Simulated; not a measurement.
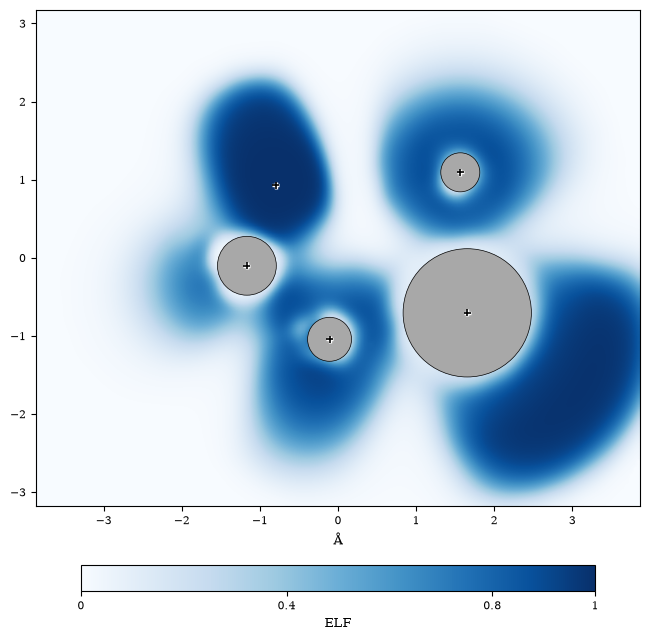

The ELF on a plane through atoms (crosses mark nuclei in the plane; grey discs cover the cores).

Computed with isolated molecule in a Gaussian basis; Kohn-Sham density functional theory, functional PBE0.

Candidates:
A. C2HFZn (SMILES C#[C][Zn][F])
B. C2H9NSi (SMILES CC[SiH2]N)
C. CH3FGeO (SMILES C[O][Ge][F])

Which system is this?

Answer. Candidate C: CH3FGeO on the plane of atoms F2, Ge3 and O4, which holds C, F, Ge, O and H. C–O (1.42 Å): the ELF peaks at about 0.90 between the atoms, as expected for a polar covalent bond. Ge–O (1.79 Å): the ELF peaks at about 0.85 in the valence shell of O, 0.6 Å from its nucleus, and is about 0.35 at the midpoint.

Cost: 3 timed runs behind this (inputs of 5 to 13 atoms) took 4.8 to 8.4 s of wall time each, on 1 to 2 threads of Arm Neoverse V2. The hosts were shared with other jobs. The program was a development build.
